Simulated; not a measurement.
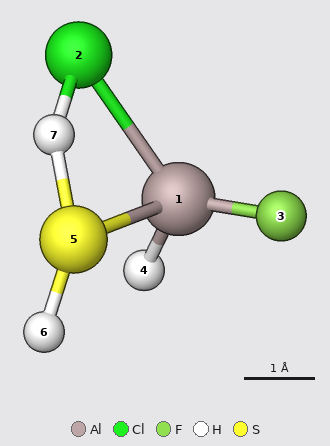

Figure 1. The starting structure (ball-and-stick view, seen at a tilt; atoms are numbered from 1 in the order of the input). Sticks mark near contacts. Bond lengths as drawn: Al–Cl 2.58 Å, Al–F 1.69 Å, Al–H 1.56 Å, Al–S 2.56 Å, Cl–H 1.55 Å and H–S 1.40 to 1.59 Å.

**AlH3SClF: geometry relaxation**

AlH3SClF, computed with RKS PBE-D4/def2-SVP.

The input holds or restrains some coordinates. It belongs to a series of runs on one base structure; here: pulled along the bonds that form and break, towards end A. Figures and captions count atoms from 1; the log counts them from 0 in places.

**What the program printed**
```
The last accepted step is kept in [file] (removed where the run ends without a failure and the disk answers)
Engine: dft, x86_64-unknown-linux-gnu
Functional definition: PBE
  parameter kappa = 0.804
  parameter beta = 0.06672455060314922
  exchange = pbe_x(kappa = kappa, mu = beta*pi^2/3)
  correlation = pbe_c(beta = beta)
915 factors; their error is unknown
mean field evaluation 1: about -32691.9430 eV, gradient 4.0e1 eV
mean field evaluation 2: about -32666.3022 eV, gradient 1.3e2 eV
mean field evaluation 4: about -32694.9643 eV, gradient 6.3e0 eV
mean field evaluation 8: about -32695.0715 eV, gradient 2.1e-1 eV
mean field evaluation 16: about -32695.0146 eV, gradient 5.7e-5 eV
mean field -32695.01464857 eV, -1201.5196268582 hartree, gradient 5.7e-5 eV, S^2 0.000000; 0 other end points of the search recorded, 0 dependent functions left out
the calculation of the forces begins
reference -32695.01468649 eV, -1201.5196282518 hartree; 29, 29 occupied and 54, 54 virtual orbitals, 915 factors
relax step   1: F+E_penalty+E_count = -32695.17912015 eV  Δ(F+E_penalty+E_count) = +0.000e0 eV  max|allowed force component| = 2.668e0 eV/Å  E_restraint = 30.23788817 eV  max|allowed force component, restraints' pulls added| = 3.267e1 eV/Å  Δτ_max = 0.0000 Å  (25 SCF iters, accepted)
  distance Al 0 - S 4 = 2.5600 Å
  distance H 6 - Cl 1 = 1.5471 Å
  distance Al 0 - Cl 1 = 2.5800 Å
  distance H 6 - S 4 = 1.5921 Å
these checks for a lower state are left out or cut short: starts, cluster_reference, orbital_swaps, neighbouring_geometries, increment
915 factors; their error is unknown
mean field -32694.75913972 eV, -1201.5102370810 hartree, gradient 2.4e-5 eV, S^2 0.000000; 0 other end points of the search recorded, 0 dependent functions left out
the calculation of the forces begins
reference -32694.75917820 eV, -1201.5102384952 hartree; 29, 29 occupied and 54, 54 virtual orbitals, 915 factors
relax step   2: F+E_penalty+E_count = -32694.91780822 eV  Δ(F+E_penalty+E_count) = +2.613e-1 eV  max|allowed force component| = 2.429e0 eV/Å  E_restraint = 13.13847855 eV  max|allowed force component, restraints' pulls added| = 2.154e1 eV/Å  Δτ_max = 0.1903 Å  (33 SCF iters, accepted)
  distance Al 0 - S 4 = 2.8812 Å
  distance H 6 - Cl 1 = 1.8901 Å
  distance Al 0 - Cl 1 = 2.4964 Å
  distance H 6 - S 4 = 1.4874 Å
these checks for a lower state are left out or cut short: starts, cluster_reference, orbital_swaps, neighbouring_geometries, increment
915 factors; their error is unknown
mean field evaluation 32: about -32695.0703 eV, gradient 2.1e-5 eV
mean field -32695.07032465 eV, -1201.5216729163 hartree, gradient 2.1e-5 eV, S^2 0.000000; 0 other end points of the search recorded, 0 dependent functions left out
the calculation of the forces begins
reference -32695.07036320 eV, -1201.5216743329 hartree; 29, 29 occupied and 54, 54 virtual orbitals, 915 factors
relax step   3: F+E_penalty+E_count = -32695.22446594 eV  Δ(F+E_penalty+E_count) = -3.067e-1 eV  max|allowed force component| = 2.694e0 eV/Å  E_restraint = 3.55544623 eV  max|allowed force component, restraints' pulls added| = 1.010e1 eV/Å  Δτ_max = 0.1947 Å  (33 SCF iters, accepted)
  distance Al 0 - S 4 = 3.1387 Å
  distance H 6 - Cl 1 = 2.2362 Å
  distance Al 0 - Cl 1 = 2.3794 Å
  distance H 6 - S 4 = 1.4064 Å
these checks for a lower state are left out or cut short: starts, cluster_reference, orbital_swaps, neighbouring_geometries, increment
915 factors; their error is unknown
mean field -32695.80954249 eV, -1201.5488386709 hartree, gradient 1.9e-5 eV, S^2 0.000000; 0 other end points of the search recorded, 0 dependent functions left out
the calculation of the forces begins
reference -32695.80958073 eV, -1201.5488400760 hartree; 29, 29 occupied and 54, 54 virtual orbitals, 915 factors
relax step   4: F+E_penalty+E_count = -32695.95976318 eV  Δ(F+E_penalty+E_count) = -7.353e-1 eV  max|allowed force component| = 1.644e0 eV/Å  E_restraint = 0.15735937 eV  max|allowed force component, restraints' pulls added| = 2.738e0 eV/Å  Δτ_max = 0.1946 Å  (33 SCF iters, accepted)
  distance Al 0 - S 4 = 3.3755 Å
  distance H 6 - Cl 1 = 2.5134 Å
  distance Al 0 - Cl 1 = 2.2417 Å
  distance H 6 - S 4 = 1.3983 Å
these checks for a lower state are left out or cut short: starts, cluster_reference, orbital_swaps, neighbouring_geometries, increment
915 factors; their error is unknown
mean field -32696.36238312 eV, -1201.5691551893 hartree, gradient 1.8e-5 eV, S^2 0.000000; 0 other end points of the search recorded, 0 dependent functions left out
the calculation of the forces begins
reference -32696.36242116 eV, -1201.5691565871 hartree; 29, 29 occupied and 54, 54 virtual orbitals, 915 factors
relax step   5: F+E_penalty+E_count = -32696.50941905 eV  Δ(F+E_penalty+E_count) = -5.497e-1 eV  max|allowed force component| = 1.093e0 eV/Å  E_restraint = 0.02905616 eV  max|allowed force component, restraints' pulls added| = 1.281e0 eV/Å  Δτ_max = 0.1950 Å  (31 SCF iters, accepted)
  distance Al 0 - S 4 = 3.4457 Å
  distance H 6 - Cl 1 = 2.5860 Å
  distance Al 0 - Cl 1 = 2.1975 Å
  distance H 6 - S 4 = 1.4204 Å
these checks for a lower state are left out or cut short: starts, cluster_reference, orbital_swaps, neighbouring_geometries, increment
915 factors; their error is unknown
mean field -32696.45588748 eV, -1201.5725914111 hartree, gradient 1.8e-5 eV, S^2 0.000000; 0 other end points of the search recorded, 0 dependent functions left out
the calculation of the forces begins
reference -32696.45592635 eV, -1201.5725928394 hartree; 29, 29 occupied and 54, 54 virtual orbitals, 915 factors
relax step   6: F+E_penalty+E_count = -32696.60307326 eV  Δ(F+E_penalty+E_count) = -9.365e-2 eV  max|allowed force component| = 1.208e0 eV/Å  E_restraint = 0.02782584 eV  max|allowed force component, restraints' pulls added| = 1.246e0 eV/Å  Δτ_max = 0.2000 Å  (33 SCF iters, accepted)
  distance Al 0 - S 4 = 3.4451 Å
  distance H 6 - Cl 1 = 2.5751 Å
  distance Al 0 - Cl 1 = 2.1984 Å
  distance H 6 - S 4 = 1.3753 Å
these checks for a lower state are left out or cut short: starts, cluster_reference, orbital_swaps, neighbouring_geometries, increment
915 factors; their error is unknown
mean field evaluation 64: about -32696.5219 eV, gradient 2.4e-5 eV
mean field -32696.52193853 eV, -1201.5750187426 hartree, gradient 2.4e-5 eV, S^2 0.000000; 0 other end points of the search recorded, 0 dependent functions left out
the calculation of the forces begins
reference -32696.52197755 eV, -1201.5750201763 hartree; 29, 29 occupied and 54, 54 virtual orbitals, 915 factors
relax step   7: F+E_penalty+E_count = -32696.66789155 eV  Δ(F+E_penalty+E_count) = -6.482e-2 eV  max|allowed force component| = 9.381e-1 eV/Å  E_restraint = 0.02191673 eV  max|allowed force component, restraints' pulls added| = 2.288e-1 eV/Å  Δτ_max = 0.1946 Å  (27 SCF iters, accepted)
  distance Al 0 - S 4 = 3.4430 Å
  distance H 6 - Cl 1 = 2.5705 Å
  distance Al 0 - Cl 1 = 2.1986 Å
  distance H 6 - S 4 = 1.3864 Å
these checks for a lower state are left out or cut short: starts, cluster_reference, orbital_swaps, neighbouring_geometries, increment
915 factors; their error is unknown
mean field -32696.53661433 eV, -1201.5755580683 hartree, gradient 1.8e-5 eV, S^2 0.000000; 0 other end points of the search recorded, 0 dependent functions left out
the calculation of the forces begins
reference -32696.53665330 eV, -1201.5755595001 hartree; 29, 29 occupied and 54, 54 virtual orbitals, 915 factors
relax step   8: F+E_penalty+E_count = -32696.68220478 eV  Δ(F+E_penalty+E_count) = -1.431e-2 eV  max|allowed force component| = 9.385e-1 eV/Å  E_restraint = 0.01888453 eV  max|allowed force component, restraints' pulls added| = 1.521e-1 eV/Å  Δτ_max = 0.1997 Å  (27 SCF iters, accepted)
  distance Al 0 - S 4 = 3.4450 Å
  distance H 6 - Cl 1 = 2.5726 Å
  distance Al 0 - Cl 1 = 2.2000 Å
  distance H 6 - S 4 = 1.3887 Å
these checks for a lower state are left out or cut short: starts, cluster_reference, orbital_swaps, neighbouring_geometries, increment
915 factors; their error is unknown
mean field -32696.54423906 eV, -1201.5758382719 hartree, gradient 1.8e-5 eV, S^2 0.000000; 0 other end points of the search recorded, 0 dependent functions left out
the calculation of the forces begins
reference -32696.54427807 eV, -1201.5758397053 hartree; 29, 29 occupied and 54, 54 virtual orbitals, 915 factors
relax step   9: F+E_penalty+E_count = -32696.69007349 eV  Δ(F+E_penalty+E_count) = -7.869e-3 eV  max|allowed force component| = 1.003e0 eV/Å  E_restraint = 0.01974727 eV  max|allowed force component, restraints' pulls added| = 4.866e-2 eV/Å  Δτ_max = 0.0747 Å  (26 SCF iters, accepted)
```

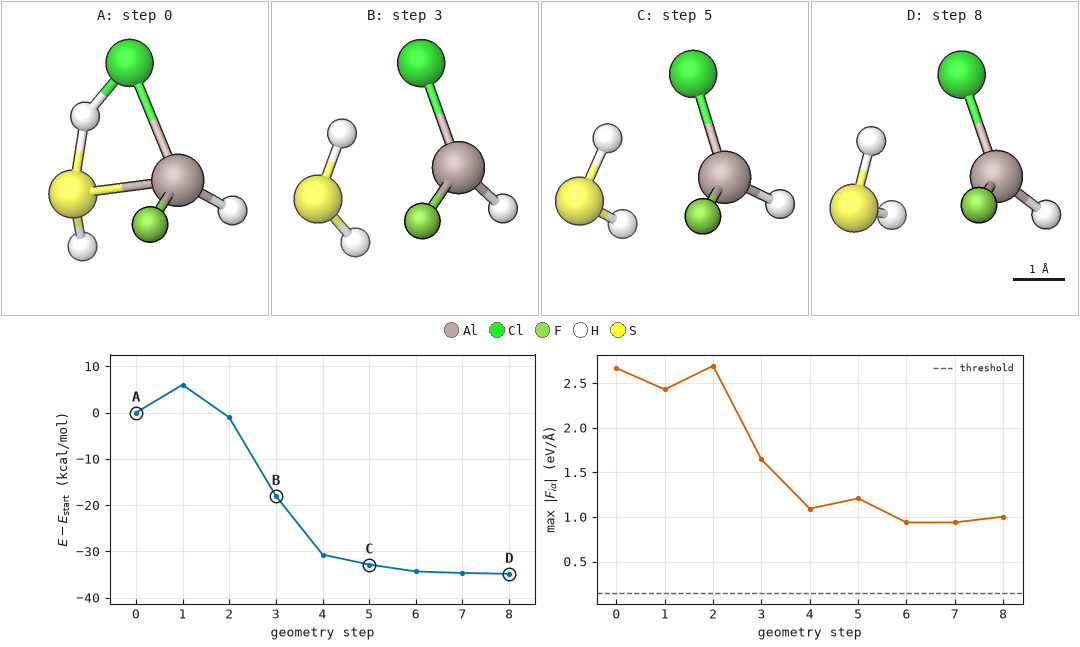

Figure 2. Frames of the restrained relaxation (ball-and-stick view, seen at a tilt) above the curves, on which the letters mark them (the first geometry is step 0 here and step 1 in the log).

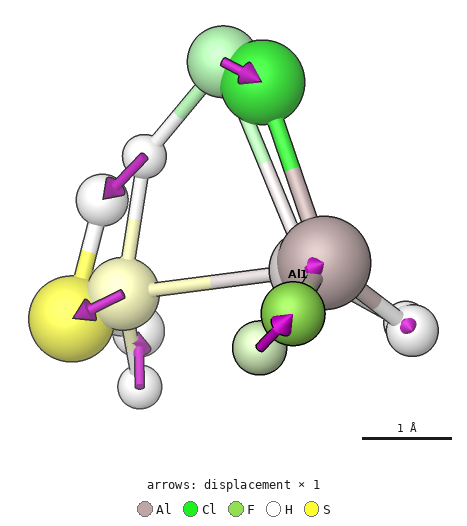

Figure 3. Start (faint) and end (solid) with the displacements as pink arrows, at true length (ball-and-stick view, seen at a tilt). The two geometries are laid on each other by the best rigid fit. The largest move after the best rigid fit is that of H7, 0.77 Å. By element the largest moves are H 0.77 Å, S 0.67 Å, F 0.67 Å, Cl 0.55 Å, Al 0.27 Å. Among the contacts that change: Cl2–H7 1.547 → 2.573 Å, Al1–S5 2.560 → 3.445 Å, Al1–Cl2 2.580 → 2.200 Å, S5–H7 1.592 → 1.387 Å. Bonds break: Al1–S5 (2.56 → 3.45 Å), Cl2–H7 (1.55 → 2.57 Å). Among the angles that change: H6–S5–H7 145.2° → 91.7°, Cl2–Al1–F3 120.0° → 116.3°. After 8 geometry steps the energy has fallen by 34.8 kcal/mol. Largest force component: 2.7 eV/Å at the start, 1 eV/Å at the end. (Atoms are counted from 1 in the order of the input.)

```
  distance Al 0 - S 4 = 3.4455 Å
  distance H 6 - Cl 1 = 2.5735 Å
  distance Al 0 - Cl 1 = 2.1996 Å
  distance H 6 - S 4 = 1.3870 Å
915 factors; their error is unknown
mean field -32696.54423906 eV, -1201.5758382719 hartree, gradient 1.7e-5 eV, S^2 0.000000; 1 other end points of the search recorded, 0 dependent functions left out
the calculation of the forces begins
reference -32696.54427807 eV, -1201.5758397053 hartree; 29, 29 occupied and 54, 54 virtual orbitals, 915 factors
Total energy: -32696.69011249 eV, -1201.5811990213 hartree
Atom 0 at     0.054923     0.265761    -0.030691 Å, force    -0.065973    -0.398211     1.003291 eV/Å
Atom 1 at    -0.061993     0.342817     2.164439 Å, force     0.035997     0.064931    -0.904367 eV/Å
Atom 2 at     1.536050     0.646246    -0.707835 Å, force     0.011397    -0.005197     0.005479 eV/Å
Atom 3 at    -1.246641     0.123095    -0.914066 Å, force     0.030478     0.010633     0.013904 eV/Å
Atom 4 at     0.301142    -3.068900     0.800326 Å, force    -0.103255     0.648765     0.182203 eV/Å
Atom 5 at    -1.039425    -3.223872     0.606175 Å, force     0.013987     0.011336     0.014118 eV/Å
Atom 6 at     0.089243    -2.209047     1.867852 Å, force     0.077369    -0.332257    -0.314628 eV/Å
Dipole moment:    -0.404372    -0.243945    -0.019613 e Å
```

**Trajectory as extended XYZ (Å, eV, eV/Å), 9 frames, from step=1 to step=9**
```
7
Properties=species:S:1:pos:R:3:forces:R:3 step=1 energy=-32695.17912
Al    0.0000    0.0000    0.0000    0.5299  -2.6683   0.7113
Cl    0.0000    0.0000    2.5800    0.2977   0.6842  -0.8691
F     1.4635    0.0000   -0.8450   -0.1648   0.8068   0.3789
H    -1.3510    0.0000   -0.7800   -0.3699   0.7216   0.0374
S     0.1070   -2.4270    0.8072    0.9782   0.0573  -1.4852
H    -0.6505   -3.2374   -0.0469   -0.1782   0.6152   0.9704
H     0.0643   -1.4595    2.0709   -1.0930  -0.2167   0.2563
7
Properties=species:S:1:pos:R:3:forces:R:3 step=2 energy=-32694.91781
Al    0.0003    0.1559    0.0354    0.7217  -2.3299   1.0938
Cl   -0.0039    0.1761    2.5317    0.1928   0.2657  -1.6888
F     1.4566    0.0103   -0.8367   -0.5156   0.7858   0.5692
H    -1.3527    0.0110   -0.7768   -0.0805   0.5650   0.1955
S     0.1348   -2.5981    0.8716    2.4294   0.4512  -0.6773
H    -0.6608   -3.2410   -0.0442   -1.0865   0.5329   0.9286
H     0.0591   -1.6381    2.0052   -1.6614  -0.2706  -0.4210
7
Properties=species:S:1:pos:R:3:forces:R:3 step=3 energy=-32695.22447
Al    0.0035    0.2815    0.0829    0.6963  -1.9195   0.7902
Cl   -0.0052    0.3532    2.4612    0.1006   0.3011  -1.9468
F     1.4436    0.0227   -0.8243   -0.8371   0.8136   0.8193
H    -1.3488    0.0178   -0.7702    0.2482   0.5412   0.4103
S     0.1918   -2.7418    0.9052    2.6939  -0.3888  -0.4270
H    -0.6850   -3.2315   -0.0294   -1.1622   0.8635   0.9831
H     0.0334   -1.8259    1.9607   -1.7398  -0.2111  -0.6292
7
Properties=species:S:1:pos:R:3:forces:R:3 step=4 energy=-32695.95976
Al   -0.0005    0.3606    0.1174    0.6168  -1.6441   0.1593
Cl    0.0043    0.4929    2.3551    0.0456   0.2496  -1.4207
F     1.4254    0.0570   -0.7971   -0.8058   0.7626   0.8214
H    -1.3373    0.0389   -0.7532    0.2807   0.5084   0.4500
S     0.2990   -2.9029    0.9258    0.9532  -0.2521  -0.3398
H    -0.7235   -3.1872    0.0133   -0.1210   0.8265   1.1962
H    -0.0341   -1.9832    1.9249   -0.9694  -0.4509  -0.8664
7
Properties=species:S:1:pos:R:3:forces:R:3 step=5 energy=-32696.50942
Al   -0.0058    0.2509    0.0807    1.0926  -0.5259   0.1697
Cl    0.0345    0.4839    2.2654   -0.0497   0.0253  -1.0315
F     1.4791    0.2443   -0.7903   -1.0559   0.2067   0.7103
H    -1.3639    0.1195   -0.7465    0.1501   0.0807   0.1946
S     0.3972   -3.0520    0.9760   -1.0927   1.0758  -0.0236
H    -0.7502   -3.1135    0.1766    0.5915   0.0151   0.5773
H    -0.1577   -2.0570    1.8243    0.3641  -0.8777  -0.5968
7
Properties=species:S:1:pos:R:3:forces:R:3 step=6 energy=-32696.60307
Al    0.0630    0.2306   -0.0212   -0.2905  -0.2992   1.2079
Cl   -0.0752    0.3741    2.1682    0.2001   0.0581  -0.8724
F     1.5135    0.4069   -0.8223    0.1418   0.0518  -0.0019
H    -1.3370    0.2469   -0.7440    0.0443  -0.0805  -0.1870
S     0.3774   -3.0609    0.9461    0.9458   0.6278   0.4431
H    -0.8045   -3.1354    0.3677   -1.1550  -0.1685  -0.5108
H    -0.1039   -2.1860    1.8917    0.1134  -0.1895  -0.0789
7
Properties=species:S:1:pos:R:3:forces:R:3 step=7 energy=-32696.66789
Al    0.0548    0.2548   -0.0155    0.0817  -0.3002   0.9381
Cl   -0.0456    0.3899    2.1766    0.0974   0.0328  -0.8947
F     1.5353    0.4980   -0.7711   -0.1984  -0.0108   0.1334
H    -1.3121    0.2172   -0.8083    0.0822  -0.0411  -0.0609
S     0.3678   -3.0530    0.8875   -0.3979   0.6295   0.0031
H    -0.9170   -3.2693    0.4532    0.2144   0.0408   0.1359
H    -0.0499   -2.1615    1.8637    0.1206  -0.3510  -0.2550
7
Properties=species:S:1:pos:R:3:forces:R:3 step=8 energy=-32696.68221
Al    0.0776    0.2684   -0.0270    0.0083  -0.3618   0.9385
Cl   -0.0155    0.3601    2.1691    0.0442   0.0625  -0.9110
F     1.5384    0.6945   -0.7357   -0.1521  -0.0618   0.0786
H    -1.2465    0.0657   -0.8715    0.0946   0.0367   0.0094
S     0.2953   -3.0630    0.8227   -0.1844   0.6418   0.1796
H    -1.0321   -3.2547    0.5587    0.0951   0.0451   0.0398
H     0.0160   -2.1948    1.8699    0.0942  -0.3625  -0.3349
7
Properties=species:S:1:pos:R:3:forces:R:3 step=9 energy=-32696.69007
Al    0.0549    0.2658   -0.0307   -0.0660  -0.3982   1.0033
Cl   -0.0620    0.3428    2.1644    0.0360   0.0649  -0.9044
F     1.5360    0.6462   -0.7078    0.0114  -0.0052   0.0055
H    -1.2466    0.1231   -0.9141    0.0305   0.0106   0.0139
S     0.3011   -3.0689    0.8003   -0.1033   0.6488   0.1822
H    -1.0394   -3.2239    0.6062    0.0140   0.0113   0.0141
H     0.0892   -2.2090    1.8679    0.0774  -0.3323  -0.3146
```

The run was set up as follows.

**The input**
```yaml
crystal:
  periodic: [false, false, false]
  atoms:
    - { symbol: Al, position_ang: [0.0, 0.0, 0.0] }
    - { symbol: Cl, position_ang: [0.0, 0.0, 2.58] }
    - { symbol: F, position_ang: [1.4635, 0.0, -0.845] }
    - { symbol: H, position_ang: [-1.351, 0.0, -0.78] }
    - { symbol: S, position_ang: [0.107, -2.427, 0.8072] }
    - { symbol: H, position_ang: [-0.6505, -3.2374, -0.0469] }
    - { symbol: H, position_ang: [0.0643, -1.4595, 2.0709] }
basis:
  gaussian: { orbitals: def2-SVP }
hamiltonian:
  xc: pbe
  dispersion: d4
relax:
  f_tol: 0.15
  max_steps: 25
  restrain:
    - { distance: [0, 4], at: 3.46, k: 30.0 }
    - { distance: [6, 1], at: 2.57, k: 30.0 }
    - { distance: [0, 1], at: 2.23, k: 30.0 }
    - { distance: [6, 4], at: 1.4, k: 30.0 }
```

Run as:
```bash
dft run input.yaml --threads 1 --pin off --max-ram 2048MiB --backend cpu --events-out ev --progress --plain --runs-dir out
```

**Summary**

```csv
quantity,value
outcome,converged under the restraints of the input
total energy,−32696.6901 eV
mean-field energy,−32696.5443 eV
"largest force (length of the vector) at the end, held atoms and coordinates included",1.081 eV/Å
hardware,"1 thread of Intel Xeon (Granite Rapids), 32 GiB of memory available, shared host"
wall time,11 s
peak memory,0.16 GiB
```
